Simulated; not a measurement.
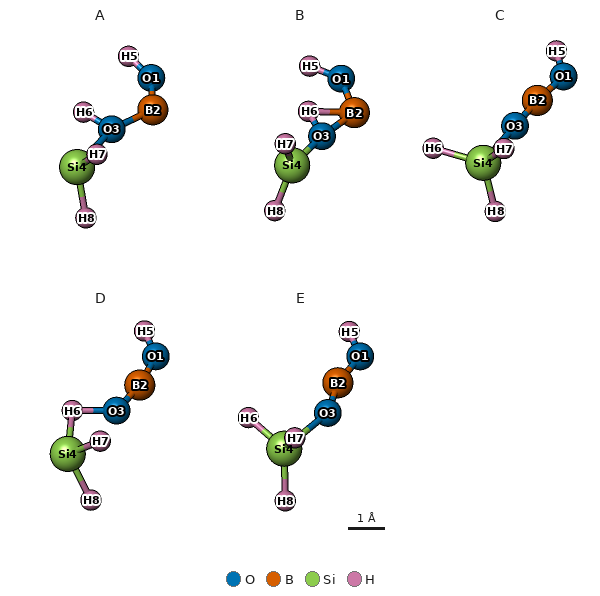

5 geometries from one relaxation of BSiH4O2 (charge +1), in shuffled order. The picture is a ball-and-stick view, seen from a free direction.

The run was meant to prepare an end point of a later path (hydrogen shift) calculation, from a guessed geometry; whether the relaxed structure still is that end point isn't judged here.

Theory: RKS BLYP/def2-SVP. Settings: no spin polarisation; force threshold 0.02 eV/Å; at most 50 steps.

Q: Order the frames from highest to lowest energy.

A: B, A, D, E, C. They are steps 0, 5, 9, 14, 21, at +179.8 kcal/mol, +110.3 kcal/mol, +82.5 kcal/mol, +14.1 kcal/mol relative to the last. The largest move after the best rigid fit is that of H6, 2.71 Å. Largest moves by element: H 2.71 Å, O 0.65 Å, B 0.61 Å, Si 0.27 Å. Some distances before and after: B2–H6 1.323 → 3.678 Å, O3–H6 0.990 → 2.573 Å, Si4–H6 2.252 → 1.485 Å, O3–Si4 1.548 → 1.806 Å. New bonds form, among them: Si4–H6 (2.25 → 1.48 Å). Bonds break, among them: B2–H6 (1.32 → 3.68 Å), O3–H6 (0.99 → 2.57 Å). Bond angles that change, for instance: O1–B2–O3 122.0° → 174.7°, H7–Si4–H8 128.5° → 115.5°, O3–Si4–H7 115.7° → 102.8°. After 20 accepted moves (21 points after the start) the energy has fallen by 179.8 kcal/mol. The largest force component goes from 5.6 to 0.007 eV/Å. The line search rejected the trial step at point 20 of the run, counted from 0. The forces were under the threshold at step 19 (counted from 0), but the run went on from there.

The BLYP/def2-SVP relaxation behind this (8 atoms in its input) took 1.9 min of wall time on one thread of Intel Xeon at 2.5 GHz (Skylake/Cascade Lake), with a peak memory of 0.15 GiB. Launch command: `dft run input.yaml --threads 1 --pin off --max-ram 2048MiB --backend cpu --events-out ev --progress --plain --runs-dir out`. The host was shared, and the program was a development build.
